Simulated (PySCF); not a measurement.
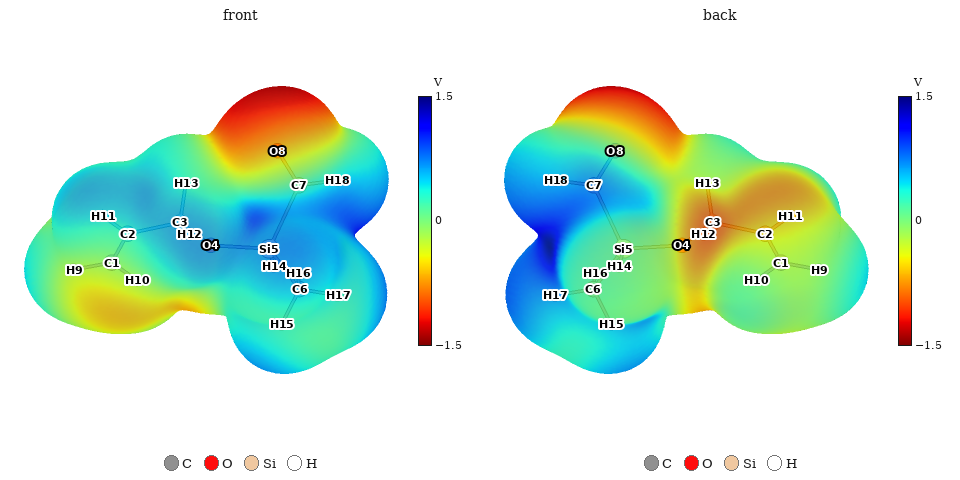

Figure. C5H10O2Si. The electrostatic potential painted on the density surface at 0.001 e/bohr³, seen from the front and from behind; the colour scale runs from red (negative) to blue (positive).

Geometry: GFN2-xTB.

All numbers below come from PBE0/pcSseg-1, SCF density, gas phase, non-relativistic (PySCF 2.14.0).

The calculation's input:

```
{"job": {"kind": "nmr", "xc": "PBE0", "basis": "pcSseg-1"}, "charge": 0, "multiplicity": 1}
C      1.932101     1.659533     1.966947
C      0.764415     1.148393     2.304937
C     -0.081032     0.290582     1.414550
O      0.544576     0.055336     0.179735
Si     0.062087    -0.698549    -1.161211
C     -1.269155     0.237258    -2.151772
C     -0.688286    -2.427777    -0.753075
O     -1.035362    -2.740713     0.361052
H      2.503311     2.271783     2.642866
H      2.356592     1.474497     0.995274
H      0.328421     1.326790     3.278619
H     -1.050343     0.783524     1.257685
H     -0.277605    -0.669760     1.907897
H      1.336628    -0.851204    -1.850734
H     -0.961094     1.266355    -2.317930
H     -2.226288     0.262584    -1.633894
H     -1.438110    -0.213880    -3.124822
H     -0.809616    -3.168433    -1.574435
```

Run with:

```sh
OMP_NUM_THREADS=1 python probes_run.py task.json out
```

Q: Which sites attract a positive test charge, and which a negative one?

A: A positive charge is drawn to the negative regions and a negative charge to the positive ones. The most negative region (about −1.3 V, or −30 kcal/mol for a unit charge) lies over O8, the most positive (about +1.3 V, or +30 kcal/mol for a unit charge) over Si5. O8 is a likely acceptor of a hydrogen bond.

Timing: the PBE0/pcSseg-1 NMR shielding run behind this (18 atoms in its input) took 77 s (wall time) on one thread of Arm Neoverse N1, with a peak memory of 0.86 GiB. The host was shared, so the time is rough.
